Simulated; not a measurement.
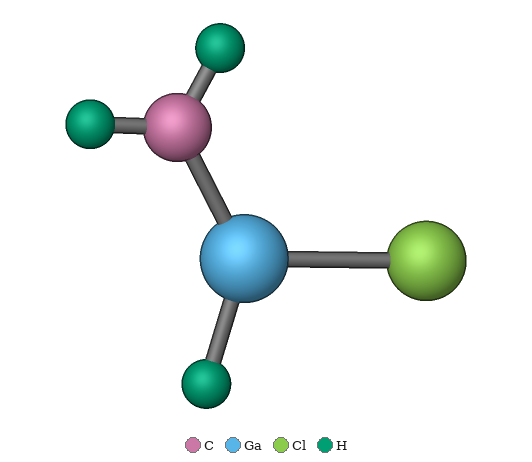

State: charge −1, singlet. The geometry was computed by an optimisation with PBE0-D4/def2-TZVPD. No frequency run is at hand to confirm it as a minimum. Method: RKS PBE0-D4/def2-TZVPPD.

Predict the main results.

The species is CH3ClGa(-) (`[CH2-][GaH][Cl]`).
- HOMO energy (Kohn–Sham orbital): −0.31 eV

Timing: the PBE0-D4/def2-TZVPPD run behind this (6 atoms in its input) needed 3.6 s of wall time on 2 threads of Intel Xeon Platinum 8259CL. The host was shared, so the time is rough. The program was a development build.
